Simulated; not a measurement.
# ClGaH2O: molecular dynamics, part 2 of 2

Purpose: to follow the molecule's vibrations and see whether its bonds hold. The start is relaxed first. Runs: 250 steps of 0.5 fs under a Nosé-Hoover thermostat at 50 K; 250 steps of 0.5 fs at constant energy, with velocities drawn for 300 K.

RHF/def2-SVP. Earlier steps stand in the parts before.

**7. Frames from the trajectory**

Extended XYZ, with forces in eV/Å:

```xyz
5
time_fs=15.5 T=22 dE=0.0108
Ga    0.015   -0.021   -0.037    0.112   -0.136    0.143
O    -0.101   -0.132    1.716    0.189    0.090    0.029
H    -0.933   -0.083    2.159   -0.046   -0.037   -0.034
H     1.343    0.004   -0.824    0.045    0.036    0.065
Cl   -1.877   -0.025   -1.045   -0.300    0.047   -0.203
5
time_fs=31.0 T=20 dE=0.0119
Ga    0.021   -0.022   -0.039    0.128   -0.087    0.111
O    -0.116   -0.130    1.712    0.029    0.084    0.019
H    -0.982   -0.086    2.084   -0.021   -0.052    0.115
H     1.392    0.027   -0.750   -0.025    0.019   -0.065
Cl   -1.884   -0.025   -1.038   -0.111    0.036   -0.179
5
time_fs=47.0 T=23 dE=0.0114
Ga    0.032   -0.025   -0.038   -0.438    0.062    0.156
O    -0.128   -0.117    1.714    0.241   -0.033   -0.037
H    -0.971   -0.200    2.131   -0.047    0.013   -0.053
H     1.383    0.088   -0.770    0.034   -0.026   -0.032
Cl   -1.898   -0.022   -1.042    0.210   -0.018   -0.035
5
time_fs=62.5 T=16 dE=0.0146
Ga    0.030   -0.027   -0.034   -0.409    0.115   -0.154
O    -0.116   -0.109    1.716    0.138   -0.109    0.011
H    -0.966   -0.281    2.088   -0.045    0.054    0.077
H     1.353    0.092   -0.816    0.078   -0.021    0.016
Cl   -1.900   -0.021   -1.049    0.238   -0.040    0.051
5
time_fs=78.0 T=50 dE=0.0030
Ga    0.017   -0.025   -0.034   -0.059   -0.008    0.069
O    -0.089   -0.116    1.722    0.069   -0.036   -0.054
H    -0.934   -0.228    2.126   -0.058    0.029    0.077
H     1.365    0.043   -0.778    0.048    0.019   -0.045
Cl   -1.888   -0.022   -1.054    0.000   -0.003   -0.046
5
time_fs=94.0 T=39 dE=0.0102
Ga    0.002   -0.022   -0.032    0.181   -0.100    0.351
O    -0.059   -0.131    1.726    0.123    0.080   -0.063
H    -0.856   -0.081    2.228   -0.102   -0.037   -0.044
H     1.359    0.021   -0.759    0.077    0.024   -0.087
Cl   -1.874   -0.023   -1.063   -0.279    0.033   -0.157
5
time_fs=109.5 T=31 dE=0.0153
Ga   -0.005   -0.023   -0.022    0.230   -0.060   -0.145
O    -0.023   -0.135    1.730   -0.078    0.115    0.041
H    -0.835   -0.020    2.195   -0.072   -0.081    0.123
H     1.319    0.042   -0.808    0.113    0.000   -0.036
Cl   -1.877   -0.023   -1.082   -0.193    0.026    0.017
5
time_fs=125.0 T=42 dE=0.0136
Ga   -0.003   -0.026   -0.016   -0.188    0.004   -0.074
O    -0.003   -0.122    1.744    0.004    0.023   -0.194
H    -0.796   -0.144    2.251   -0.113   -0.016    0.031
H     1.311    0.059   -0.817    0.129   -0.003   -0.020
Cl   -1.891   -0.020   -1.101    0.168   -0.008    0.257
```

Reading of run 1. Against a set 50 K the second half averages 37 K with a spread of 10 K; 2 meV/atom has gone into potential energy, and a thermostat that acts over some 100 fs has not made it up in 125 fs. The conserved energy strays from its start by at most 0.00 meV/atom, 0.2 % of the mean kinetic energy, so a step of 0.5 fs is short enough over this time. No bond forms or breaks.

**8. Run 2**

250 steps of 0.5 fs at constant energy, with velocities drawn for 300 K, from the relaxed start.

File input.yaml:

```yaml
crystal:
  periodic: [false, false, false]
  atoms:
    - { symbol: Ga, position_ang: [0.011399, -0.024751, -0.029788] }
    - { symbol: O, position_ang: [-0.069277, -0.120414, 1.725691] }
    - { symbol: H, position_ang: [-0.901734, -0.166933, 2.168717] }
    - { symbol: H, position_ang: [1.356486, 0.05263, -0.788302] }
    - { symbol: Cl, position_ang: [-1.886574, -0.021932, -1.064218] }
basis:
  gaussian: { orbitals: def2-SVP }
hamiltonian:
  xc: hf
md:
  timestep: 0.5
  n_steps: 250
  ensemble: nve
  temperature: 300.0
  initial_velocities: maxwell_boltzmann
  seed: 94221
```

Command:

```bash
$ dft run input.yaml --threads 1 --pin off --max-ram 2048MiB --backend cpu --events-out ev --progress --plain --runs-dir out
```

What it wrote (excerpt; [...] marks lines left out):

```text
Warning: RAYON_NUM_THREADS=1 ignored (pool sized by the plan → 1); use --threads N
[...]
Functional definition: HF
[...]
752 factors; integrals over basis functions are off by at most 3.1e-4 eV
[...]
mean field -66896.72240199 eV, -2458.4092040460 hartree, gradient 1.4e-5 eV, S^2 0.000000; 0 other end points of the search recorded, 0 dependent functions left out
[...]
reference -66896.72240199 eV, -2458.4092040460 hartree; 29, 29 occupied and 45, 45 virtual orbitals, 752 factors
md step     0: t =     0.00 fs  T =   300.0 K  F+E_penalty+E_count = -66896.72240199 eV  E_kin = 0.116334 eV  conserved = -66896.60606799 eV  (28 SCF iters)
[...]
md step    19: t =     9.50 fs  T =    81.4 K  F+E_penalty+E_count = -66896.63497361 eV  E_kin = 0.031564 eV  conserved = -66896.60340934 eV  (25 SCF iters)
[...]
md step    38: t =    19.00 fs  T =   204.9 K  F+E_penalty+E_count = -66896.68540540 eV  E_kin = 0.079459 eV  conserved = -66896.60594671 eV  (24 SCF iters)
[...]
md step    57: t =    28.50 fs  T =   112.4 K  F+E_penalty+E_count = -66896.64799370 eV  E_kin = 0.043582 eV  conserved = -66896.60441196 eV  (24 SCF iters)
[...]
md step    74: t =    37.00 fs  T =    74.4 K  F+E_penalty+E_count = -66896.63267777 eV  E_kin = 0.028845 eV  conserved = -66896.60383258 eV  (25 SCF iters)
md step    75: t =    37.50 fs  T =    67.7 K  F+E_penalty+E_count = -66896.62996265 eV  E_kin = 0.026235 eV  conserved = -66896.60372767 eV  (24 SCF iters)
```

**9. The output, continued: dynamics from the start**

Output, continued (excerpt; [...] marks lines left out):

```text
md step    76: t =    38.00 fs  T =    99.1 K  F+E_penalty+E_count = -66896.64250263 eV  E_kin = 0.038443 eV  conserved = -66896.60405949 eV  (25 SCF iters)
[...]
md step   100: t =    50.00 fs  T =    99.0 K  F+E_penalty+E_count = -66896.64298911 eV  E_kin = 0.038374 eV  conserved = -66896.60461468 eV  (24 SCF iters)
[...]
md step   124: t =    62.00 fs  T =   124.3 K  F+E_penalty+E_count = -66896.65277350 eV  E_kin = 0.048194 eV  conserved = -66896.60457926 eV  (24 SCF iters)
[...]
md step   148: t =    74.00 fs  T =   190.5 K  F+E_penalty+E_count = -66896.67934010 eV  E_kin = 0.073878 eV  conserved = -66896.60546191 eV  (23 SCF iters)
[...]
md step   170: t =    85.00 fs  T =   115.0 K  F+E_penalty+E_count = -66896.64838636 eV  E_kin = 0.044614 eV  conserved = -66896.60377272 eV  (29 SCF iters)
md step   171: t =    85.50 fs  T =   152.4 K  F+E_penalty+E_count = -66896.66328816 eV  E_kin = 0.059087 eV  conserved = -66896.60420086 eV  (25 SCF iters)
```

**10. More of the same log: dynamics from the start**

The log, continued (excerpt; [...] marks lines left out):

```text
md step   172: t =    86.00 fs  T =   209.1 K  F+E_penalty+E_count = -66896.68601126 eV  E_kin = 0.081068 eV  conserved = -66896.60494321 eV  (24 SCF iters)
[...]
md step   191: t =    95.50 fs  T =   183.2 K  F+E_penalty+E_count = -66896.67644032 eV  E_kin = 0.071056 eV  conserved = -66896.60538411 eV  (24 SCF iters)
[...]
md step   210: t =   105.00 fs  T =   109.7 K  F+E_penalty+E_count = -66896.64652131 eV  E_kin = 0.042523 eV  conserved = -66896.60399850 eV  (25 SCF iters)
[...]
md step   229: t =   114.50 fs  T =   232.2 K  F+E_penalty+E_count = -66896.69585790 eV  E_kin = 0.090041 eV  conserved = -66896.60581716 eV  (24 SCF iters)
[...]
md step   248: t =   124.00 fs  T =    77.4 K  F+E_penalty+E_count = -66896.63381239 eV  E_kin = 0.030002 eV  conserved = -66896.60381049 eV  (25 SCF iters)
md step   249: t =   124.50 fs  T =    71.2 K  F+E_penalty+E_count = -66896.63136501 eV  E_kin = 0.027618 eV  conserved = -66896.60374727 eV  (26 SCF iters)
[...]
md step   250: t =   125.00 fs  T =   102.5 K  F+E_penalty+E_count = -66896.64385481 eV  E_kin = 0.039740 eV  conserved = -66896.60411448 eV  (28 SCF iters)
Total energy: -66896.64385481 eV, -2458.4063174903 hartree
Atom 0 at     0.029558    -0.024128    -0.050321 Å, force    -0.064834     0.023154     0.833841 eV/Å
Atom 1 at    -0.152164    -0.123108     1.718801 Å, force    -1.930961     0.012281     0.354463 eV/Å
Atom 2 at    -1.076788    -0.132177     2.065885 Å, force     2.140992    -0.003714    -0.769952 eV/Å
Atom 3 at     1.385796     0.089781    -0.761791 Å, force     0.119650    -0.027273    -0.092029 eV/Å
Atom 4 at    -1.880737    -0.023987    -1.018553 Å, force    -0.264848    -0.004449    -0.326323 eV/Å
Dipole moment:     0.119302     0.005865    -0.044324 e Å
```

Wall time 10 min (1 thread of Intel Xeon Platinum 8259CL at 2.50GHz (Skylake/Cascade Lake), shared host); peak memory 0.15 GiB.

**11. What the atoms did**

One step in 18; energies are changes from step 0:

```tsv
time (fs)	T (K)	potential energy change (meV/atom)	total energy change (meV/atom)
0.0	300	0.0	0.00
9.0	135	13.1	0.33
18.0	85	17.1	0.45
27.0	203	7.5	0.02
36.0	169	10.3	0.19
45.0	74	18.0	0.46
54.0	78	17.6	0.34
63.0	218	6.3	0.01
72.0	154	11.6	0.26
81.0	99	16.1	0.52
90.0	229	5.6	0.07
99.0	201	7.8	0.13
108.0	100	15.9	0.44
117.0	106	15.5	0.40
125.0	102	15.7	0.39
```

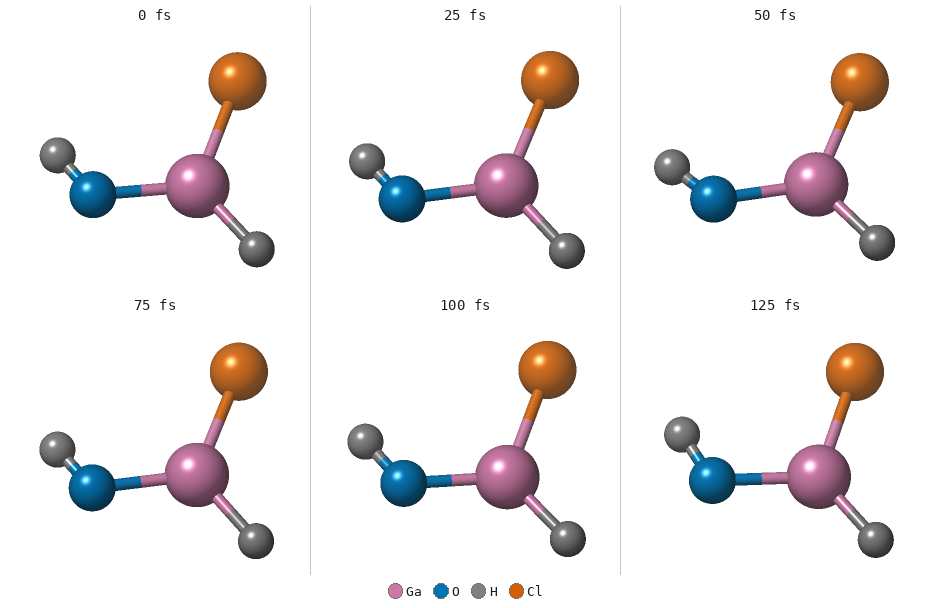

The system at six times, viewed from a chosen angle. Sticks join atoms within a bonding distance in each frame.

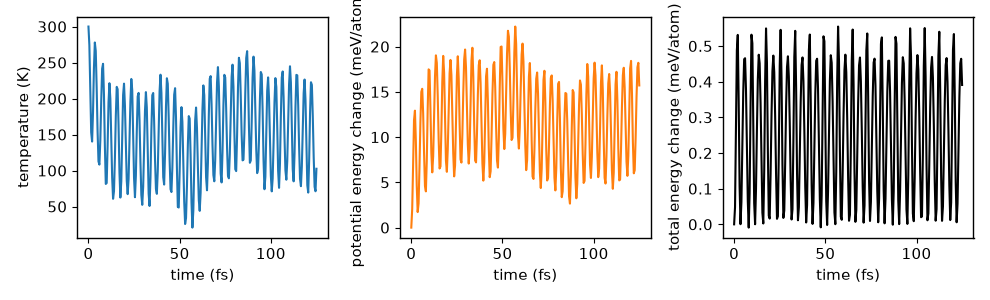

Traces against time; each panel has its own scale.

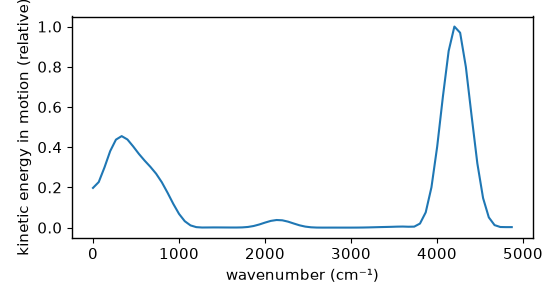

Power spectrum of the mass-weighted velocities; a run of 125 fs resolves no finer than about 530 cm⁻¹.

Maxima of the velocity power spectrum (cm⁻¹, relative height; resolution about 530 cm⁻¹): 330 (46), 4200 (100).

**12. Positions and forces**

Extended XYZ, with forces in eV/Å:

```xyz
5
time_fs=15.5 T=216 dE=0.0326
Ga    0.010   -0.022   -0.014   -0.533   -0.195   -0.628
O    -0.025   -0.125    1.728   -0.302    0.018    0.633
H    -0.798   -0.164    2.279    0.307    0.038   -0.398
H     1.334   -0.044   -0.810    0.030    0.088    0.020
Cl   -1.907   -0.022   -1.099    0.498    0.052    0.372
5
time_fs=31.0 T=183 dE=0.0458
Ga   -0.005   -0.025   -0.014   -0.021   -0.070    0.053
O     0.024   -0.124    1.761   -1.366    0.052   -0.035
H    -0.830   -0.135    2.209    1.040   -0.010   -0.376
H     1.335    0.028   -0.788   -0.013    0.020   -0.040
Cl   -1.899   -0.020   -1.112    0.360    0.008    0.398
5
time_fs=47.0 T=205 dE=0.0370
Ga   -0.021   -0.030   -0.015    0.357    0.203   -0.060
O     0.025   -0.115    1.736   -0.696   -0.073    0.660
H    -0.734   -0.149    2.318    0.579    0.007   -0.599
H     1.297    0.139   -0.804    0.095   -0.076   -0.012
Cl   -1.869   -0.018   -1.101   -0.335   -0.060    0.011
5
time_fs=62.5 T=184 dE=0.0455
Ga   -0.023   -0.028   -0.019    0.664    0.113   -0.150
O     0.011   -0.112    1.724   -1.018   -0.195    1.160
H    -0.759   -0.210    2.294    0.898    0.140   -0.782
H     1.315    0.086   -0.785    0.063   -0.023   -0.041
Cl   -1.859   -0.019   -1.088   -0.607   -0.035   -0.186
5
time_fs=78.0 T=179 dE=0.0481
Ga   -0.003   -0.024   -0.026    0.215   -0.150    0.420
O    -0.016   -0.117    1.752   -1.787   -0.192    0.192
H    -0.888   -0.232    2.177    1.574    0.244   -0.633
H     1.344   -0.021   -0.781    0.039    0.074   -0.066
Cl   -1.883   -0.021   -1.084   -0.041    0.025    0.088
5
time_fs=94.0 T=198 dE=0.0406
Ga    0.026   -0.023   -0.024   -0.778   -0.087   -0.379
O    -0.077   -0.123    1.720   -1.047   -0.026    1.031
H    -0.904   -0.154    2.225    1.187    0.051   -0.898
H     1.342    0.014   -0.817    0.137    0.036   -0.013
Cl   -1.911   -0.023   -1.074    0.502    0.025    0.259
5
time_fs=109.5 T=166 dE=0.0534
Ga    0.035   -0.025   -0.033   -0.575    0.102   -0.311
O    -0.118   -0.126    1.709   -1.665    0.118    1.021
H    -1.014   -0.076    2.099    1.717   -0.158   -0.709
H     1.378    0.113   -0.766    0.107   -0.053   -0.101
Cl   -1.908   -0.023   -1.049    0.417   -0.010    0.100
5
time_fs=125.0 T=102 dE=0.0785
Ga    0.030   -0.024   -0.050   -0.065    0.023    0.834
O    -0.152   -0.123    1.719   -1.931    0.012    0.354
H    -1.077   -0.132    2.066    2.141   -0.004   -0.770
H     1.386    0.090   -0.762    0.120   -0.027   -0.092
Cl   -1.881   -0.024   -1.019   -0.265   -0.004   -0.326
```

Reading of run 2. The temperature starts at 300 K and averages 162 K in the second half, where it ranges from 69 to 266 K. About half is expected from a start at a minimum: kinetic energy passes into potential energy until both shares match. The total energy strays from its start by at most 0.55 meV/atom, 4.7 % of the mean kinetic energy, fair for a step of 0.5 fs. No bond forms or breaks.

**13. Results**

The summary covers parts 1 to 2.

| quantity | value |
| --- | --- |
| relaxation of the start | 6 moves, 0.238 eV lower |
| run 1: length | 250 steps of 0.5 fs |
| run 1: temperature, first and last step | 50 and 42 K |
| run 1: temperature, second half | mean 37 K, from 15 to 53 K |
| run 1: potential energy, second half | +2 meV/atom from this run's first step |
| run 1: largest change of the conserved energy | 0.00 meV/atom |
| run 1: bonds formed or broken | 0 |
| run 2: length | 250 steps of 0.5 fs |
| run 2: temperature, first and last step | 300 and 102 K |
| run 2: temperature, second half | mean 162 K, from 69 to 266 K |
| run 2: potential energy, second half | +11 meV/atom from this run's first step |
| run 2: largest change of the total energy | 0.55 meV/atom |
| run 2: bonds formed or broken | 0 |

Mean temperatures of the second halves: 37 K, 162 K. No bond formed or broke in any run. Averages from a run of 125 fs with 5 atoms are rough. The nuclei move classically, without zero-point motion, which matters most for hydrogen.
